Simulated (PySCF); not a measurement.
# B2H7PSi: NMR shifts at several levels of theory, part 2 of 2

PySCF 2.14.0. Atoms count from 0.

### 9 Shielding tensors: wB97X-D/pcSseg-2

What the job is given:

```
{"job": {"kind": "nmr", "xc": "wB97X-D", "basis": "pcSseg-2", "pop": false}, "charge": 0, "multiplicity": 1}
B      0.008778     2.017330     0.201551
P      0.412193     0.227637     0.055820
B      2.155310    -0.361905     0.073069
Si    -1.259281    -1.260546     0.067393
H     -1.141428     2.376335     0.246162
H      0.928714     2.794845     0.237167
H      3.021081     0.475870     0.109878
H      2.397662    -1.541746     0.035468
H     -2.453550    -0.606701    -0.540832
H     -1.582007    -1.695769     1.458345
H     -0.843115    -2.444449    -0.737714
```

Level: GIAO wB97X-D/pcSseg-2 NMR shielding, non-relativistic, gas phase.

Standard output:

```text
coarse grid: 9760 points
cycle   1  E = -684.7246069429  dE = -4.480e-02  |g| = 2.140e-01  |ddm| = 2.190e+00
cycle   2  E = -684.7402696088  dE = -1.566e-02  |g| = 8.796e-02  |ddm| = 2.888e-01
cycle   3  E = -684.7421668715  dE = -1.897e-03  |g| = 3.058e-02  |ddm| = 1.054e-01
cycle   4  E = -684.7424362369  dE = -2.694e-04  |g| = 5.287e-03  |ddm| = 3.537e-02
cycle   5  E = -684.7424488829  dE = -1.265e-05  |g| = 1.175e-03  |ddm| = 9.699e-03
cycle   6  E = -684.7424498874  dE = -1.004e-06  |g| = 4.154e-04  |ddm| = 3.105e-03
final grid: 83872 points
cycle   7  E = -684.7575638225  dE = -1.703e-04  |g| = 4.691e-03  |ddm| = 3.249e-02
cycle   8  E = -684.7575684833  dE = -4.661e-06  |g| = 2.397e-03  |ddm| = 7.419e-03
cycle   9  E = -684.7575698705  dE = -1.387e-06  |g| = 5.522e-04  |ddm| = 2.245e-03
cycle  10  E = -684.7575699989  dE = -1.284e-07  |g| = 1.456e-04  |ddm| = 8.529e-04
cycle  11  E = -684.7575700155  dE = -1.662e-08  |g| = 5.905e-05  |ddm| = 3.100e-04
cycle  12  E = -684.7575700196  dE = -4.085e-09  |g| = 2.823e-05  |ddm| = 1.573e-04
cycle  13  E = -684.7575700202  dE = -5.894e-10  |g| = 5.728e-06  |ddm| = 5.767e-05
converged SCF energy = -684.7575700202

GIAO shielding tensors (ppm)
atom      isotropic    diamagn.    paramagn.     s11        s22        s33       span
  0 B       24.840     193.884    -169.044    -55.307     -2.825    132.651    187.957
  1 P      332.406     974.495    -642.089     98.783    425.448    472.986    374.202
  2 B       24.998     193.795    -168.797    -55.237     -2.915    133.145    188.382
  3 Si     419.254     879.056    -459.802    400.417    410.715    446.629     46.212
  4 H       23.751      29.893      -6.143     16.776     26.248     28.229     11.453
  5 H       23.695      29.648      -5.953     17.076     26.278     27.731     10.655
  6 H       23.680      29.565      -5.885     17.029     26.250     27.762     10.732
  7 H       23.747      29.699      -5.952     16.786     26.247     28.209     11.423
  8 H       26.873      29.275      -2.402     23.761     25.260     31.599      7.838
  9 H       26.835      28.847      -2.012     23.726     24.961     31.818      8.092
 10 H       26.871      29.152      -2.281     23.774     25.215     31.624      7.849
```

Run time: 59 s. Hardware: 1 thread of Arm Neoverse N1, shared host; peak memory 1.2 GiB.

Key values: δ B0 75.0, P1 -39.3, Si3 -78.5, H4 7.64, H8 4.50 ppm (means over like atoms).

### 10 Shielding tensors: LC-wPBE/pcSseg-2

Same as in step 9 but for these lines:

```diff
@@ -1,2 +1,2 @@
-{"job": {"kind": "nmr", "xc": "wB97X-D", "basis": "pcSseg-2", "pop": false}, "charge": 0, "multiplicity": 1}
+{"job": {"kind": "nmr", "xc": "LC-wPBE", "basis": "pcSseg-2", "pop": false}, "charge": 0, "multiplicity": 1}
 B      0.008778     2.017330     0.201551
```

With the program's defaults for keys left out, this is: GIAO LC-wPBE/pcSseg-2 NMR shielding, non-relativistic, gas phase.

Standard output:

```text
coarse grid: 9760 points
cycle   1  E = -684.4878066405  dE = -1.207e-02  |g| = 2.592e-01  |ddm| = 2.187e+00
cycle   2  E = -684.5133384171  dE = -2.553e-02  |g| = 9.761e-02  |ddm| = 3.168e-01
cycle   3  E = -684.5157117465  dE = -2.373e-03  |g| = 3.258e-02  |ddm| = 1.098e-01
cycle   4  E = -684.5160878311  dE = -3.761e-04  |g| = 6.194e-03  |ddm| = 4.681e-02
cycle   5  E = -684.5161086189  dE = -2.079e-05  |g| = 1.482e-03  |ddm| = 1.212e-02
cycle   6  E = -684.5161109145  dE = -2.296e-06  |g| = 5.784e-04  |ddm| = 4.897e-03
final grid: 83872 points
cycle   7  E = -684.5358272143  dE = -8.969e-05  |g| = 6.454e-03  |ddm| = 2.910e-02
cycle   8  E = -684.5358299519  dE = -2.738e-06  |g| = 3.317e-03  |ddm| = 3.944e-03
cycle   9  E = -684.5358309354  dE = -9.835e-07  |g| = 2.263e-04  |ddm| = 1.731e-03
cycle  10  E = -684.5358309598  dE = -2.444e-08  |g| = 1.113e-04  |ddm| = 3.446e-04
cycle  11  E = -684.5358309645  dE = -4.655e-09  |g| = 2.347e-05  |ddm| = 1.447e-04
cycle  12  E = -684.5358309652  dE = -7.091e-10  |g| = 6.993e-06  |ddm| = 7.240e-05
converged SCF energy = -684.5358309652

GIAO shielding tensors (ppm)
atom      isotropic    diamagn.    paramagn.     s11        s22        s33       span
  0 B       15.845     193.022    -177.177    -72.882    -15.648    136.064    208.946
  1 P      343.586     974.062    -630.477     96.887    445.346    488.525    391.638
  2 B       15.996     192.973    -176.976    -72.830    -15.724    136.544    209.374
  3 Si     425.235     878.595    -453.360    407.535    417.243    450.926     43.390
  4 H       23.376      29.771      -6.394     15.897     26.060     28.172     12.274
  5 H       23.310      29.549      -6.239     16.263     26.076     27.591     11.329
  6 H       23.295      29.476      -6.181     16.214     26.050     27.621     11.407
  7 H       23.371      29.599      -6.228     15.903     26.061     28.150     12.247
  8 H       26.894      29.172      -2.278     23.734     25.228     31.719      7.985
  9 H       26.883      28.772      -1.890     23.758     24.959     31.931      8.172
 10 H       26.894      29.065      -2.171     23.756     25.185     31.741      7.984
```

It took 66 s on 1 thread of Arm Neoverse N1, shared host; peak memory 1.1 GiB.

In short: δ B0 83.0, P1 -51.7, Si3 -78.6, H4 7.98, H8 4.43 ppm (means over like atoms).

### 11 Nuclear shieldings: PBE0/STO-3G

Same as in step 10 but for these lines:

```diff
@@ -1,2 +1,2 @@
-{"job": {"kind": "nmr", "xc": "LC-wPBE", "basis": "pcSseg-2", "pop": false}, "charge": 0, "multiplicity": 1}
+{"job": {"kind": "nmr", "xc": "PBE0", "basis": "STO-3G", "pop": true}, "charge": 0, "multiplicity": 1}
 B      0.008778     2.017330     0.201551
```

Method: GIAO PBE0/STO-3G NMR shielding, non-relativistic, gas phase.

Standard output:

```text
coarse grid: 9760 points
cycle   1  E = -676.6029895438  dE = -4.520e-01  |g| = 1.450e-01  |ddm| = 3.657e+00
cycle   2  E = -676.6085744759  dE = -5.585e-03  |g| = 1.056e-01  |ddm| = 4.674e-01
cycle   3  E = -676.6129264314  dE = -4.352e-03  |g| = 1.720e-02  |ddm| = 2.021e-01
cycle   4  E = -676.6130150888  dE = -8.866e-05  |g| = 9.027e-03  |ddm| = 4.369e-02
cycle   5  E = -676.6130490169  dE = -3.393e-05  |g| = 4.154e-04  |ddm| = 1.576e-02
cycle   6  E = -676.6130490829  dE = -6.603e-08  |g| = 8.476e-05  |ddm| = 7.652e-04
final grid: 83872 points
cycle   7  E = -676.5902863354  dE = -2.080e-07  |g| = 5.469e-03  |ddm| = 1.717e-02
cycle   8  E = -676.5902818400  dE =  4.495e-06  |g| = 6.426e-03  |ddm| = 1.956e-02
cycle   9  E = -676.5902982729  dE = -1.643e-05  |g| = 1.974e-04  |ddm| = 1.071e-02
cycle  10  E = -676.5902982898  dE = -1.691e-08  |g| = 2.291e-05  |ddm| = 4.012e-04
cycle  11  E = -676.5902982900  dE = -1.882e-10  |g| = 7.383e-06  |ddm| = 4.560e-05
converged SCF energy = -676.5902982900

GIAO shielding tensors (ppm)
atom      isotropic    diamagn.    paramagn.     s11        s22        s33       span
  0 B       50.979     199.813    -148.834    -32.580     29.733    155.783    188.362
  1 P      571.802     963.187    -391.385    320.810    614.589    780.007    459.198
  2 B       51.127     199.643    -148.516    -32.564     29.889    156.057    188.622
  3 Si     580.254     870.159    -289.905    560.701    561.328    618.734     58.033
  4 H       25.662      32.101      -6.439     18.983     27.752     30.251     11.268
  5 H       25.481      31.222      -5.741     19.404     27.449     29.589     10.186
  6 H       25.475      31.099      -5.624     19.374     27.438     29.611     10.237
  7 H       25.675      31.785      -6.110     18.993     27.812     30.221     11.227
  8 H       30.086      31.513      -1.428     26.261     27.875     36.121      9.860
  9 H       30.227      31.036      -0.809     26.821     27.490     36.369      9.547
 10 H       30.107      31.293      -1.185     26.350     27.825     36.146      9.796
```

Run time: 4.2 s. Hardware: 1 thread of Arm Neoverse N1, shared host; peak memory 0.39 GiB.

Key values: δ B0 77.7, P1 132.9, Si3 -62.7, H4 7.03, H8 2.47 ppm (means over like atoms).

### 12 Shielding tensors: PBE0/6-31G

Same as in step 11 but for these lines:

```diff
@@ -1,2 +1,2 @@
-{"job": {"kind": "nmr", "xc": "PBE0", "basis": "STO-3G", "pop": true}, "charge": 0, "multiplicity": 1}
+{"job": {"kind": "nmr", "xc": "PBE0", "basis": "6-31G", "pop": true}, "charge": 0, "multiplicity": 1}
 B      0.008778     2.017330     0.201551
```

Level: GIAO PBE0/6-31G NMR shielding, non-relativistic, gas phase.

Standard output:

```text
coarse grid: 9760 points
cycle   1  E = -684.3257554875  dE = -2.147e-02  |g| = 1.521e-01  |ddm| = 2.796e+00
cycle   2  E = -684.3305972392  dE = -4.842e-03  |g| = 1.186e-01  |ddm| = 5.136e-01
cycle   3  E = -684.3367317104  dE = -6.134e-03  |g| = 1.432e-02  |ddm| = 2.468e-01
cycle   4  E = -684.3368021374  dE = -7.043e-05  |g| = 6.633e-03  |ddm| = 2.890e-02
cycle   5  E = -684.3368185966  dE = -1.646e-05  |g| = 6.780e-04  |ddm| = 1.149e-02
cycle   6  E = -684.3368188053  dE = -2.087e-07  |g| = 7.675e-05  |ddm| = 1.364e-03
final grid: 83872 points
cycle   7  E = -684.2941768631  dE = -9.535e-06  |g| = 4.146e-03  |ddm| = 1.998e-02
cycle   8  E = -684.2941764026  dE =  4.606e-07  |g| = 4.374e-03  |ddm| = 1.081e-02
cycle   9  E = -684.2941834419  dE = -7.039e-06  |g| = 3.115e-04  |ddm| = 6.097e-03
cycle  10  E = -684.2941834825  dE = -4.061e-08  |g| = 4.639e-05  |ddm| = 6.299e-04
cycle  11  E = -684.2941834833  dE = -7.925e-10  |g| = 1.406e-05  |ddm| = 1.082e-04
converged SCF energy = -684.2941834833

GIAO shielding tensors (ppm)
atom      isotropic    diamagn.    paramagn.     s11        s22        s33       span
  0 B       45.809     198.521    -152.712    -22.191     18.463    141.153    163.344
  1 P      411.490     972.285    -560.795    138.938    494.216    601.316    462.379
  2 B       46.002     198.566    -152.563    -22.112     18.377    141.742    163.853
  3 Si     498.275     882.541    -384.266    473.248    493.979    527.598     54.350
  4 H       24.184      30.288      -6.104     17.442     26.763     28.346     10.903
  5 H       24.101      30.347      -6.246     17.898     26.783     27.620      9.722
  6 H       24.087      30.287      -6.200     17.862     26.752     27.646      9.784
  7 H       24.180      30.137      -5.957     17.450     26.765     28.324     10.874
  8 H       28.356      29.164      -0.808     24.734     26.463     33.871      9.136
  9 H       28.153      28.834      -0.681     24.428     26.063     33.968      9.539
 10 H       28.340      29.105      -0.765     24.729     26.414     33.876      9.147
```

Wall time 7.5 s (1 thread of Arm Neoverse N1, shared host); peak memory 0.39 GiB.

In short: δ B0 67.3, P1 -47.2, Si3 -53.5, H4 8.47, H8 4.33 ppm (means over like atoms).

### 13 Run by run: NMR shifts

Shifts (ppm), means over like atoms, with basis size and wall time:

| run | H4 | H8 | B0 | P1 | Si3 | functions | time |
| --- | --- | --- | --- | --- | --- | --- | --- |
| PBE0/pcSseg-2 | 7.74 | 4.56 | 76.4 | -17.3 | -78.6 | 256 | 44 s |
| mPW1PW91/pcSseg-2 | 7.68 | 4.53 | 76.0 | -18.3 | -77.7 | 256 | 43 s |
| WP04/pcSseg-2 | 6.77 | 3.99 | 74.2 | -10.3 | -67.2 | 256 | 46 s |
| B97-2/pcSseg-2 | 7.53 | 4.47 | 72.5 | -23.5 | -76.1 | 256 | 44 s |
| BHandHLYP/pcSseg-2 | 7.45 | 4.39 | 76.9 | -20.2 | -76.1 | 256 | 43 s |
| CAM-B3LYP/pcSseg-2 | 7.69 | 4.46 | 80.3 | -14.8 | -80.7 | 256 | 59 s |
| wB97X-D/pcSseg-2 | 7.64 | 4.50 | 75.0 | -39.3 | -78.5 | 256 | 59 s |
| LC-wPBE/pcSseg-2 | 7.98 | 4.43 | 83.0 | -51.7 | -78.6 | 256 | 66 s |
| PBE0/STO-3G | 7.03 | 2.47 | 77.7 | 132.9 | -62.7 | 35 | 4.2 s |
| PBE0/6-31G | 8.47 | 4.33 | 67.3 | -47.2 | -53.5 | 58 | 7.5 s |

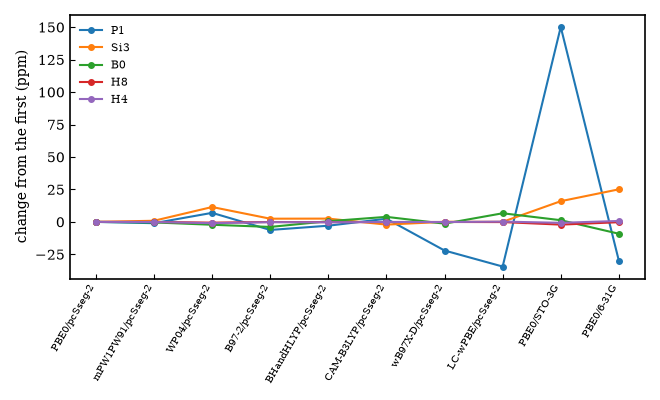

How the tabulated atoms move from run to run.

### 14 What came out

What follows sums up all 2 parts.

| quantity | value |
| --- | --- |
| rotational constants (main isotopes) | 6.19, 3.00, 2.07 GHz |
| 1H shifts against TMS (PBE0/pcSseg-2, means over atoms taken as alike) | 7.74, 4.56 ppm |
| 11B shifts against BF3·OEt2 (PBE0/pcSseg-2, means over atoms taken as alike) | 76.4 ppm |
| 31P shifts against H3PO4 (PBE0/pcSseg-2) | -17.3 ppm |
| 29Si shifts against TMS (PBE0/pcSseg-2) | -78.6 ppm |
| range of the shift of P1 | -51.7 to 132.9 ppm |
| property runs in this session | 10, of which 0 failed and 1 gave unsound results |

**Reading.** Single values in the summary come from the first run of each kind that ended normally (PBE0/pcSseg-2), which need not be the best level. The optimisation took 3 steps and gained 0.155 eV; among the close pairs (by a distance rule), B0–P1 changed most, from 1.783 to 1.840 Å. At PBE0/pcSseg-2: The largest span, 399 ppm, is at P1, where the paramagnetic term is -660 ppm. Across the 10 runs the shift of P1 moves most, between -51.7 (LC-wPBE/pcSseg-2) and 132.9 ppm (PBE0/STO-3G). A minimal basis is unusable for shieldings, so that end is no result.
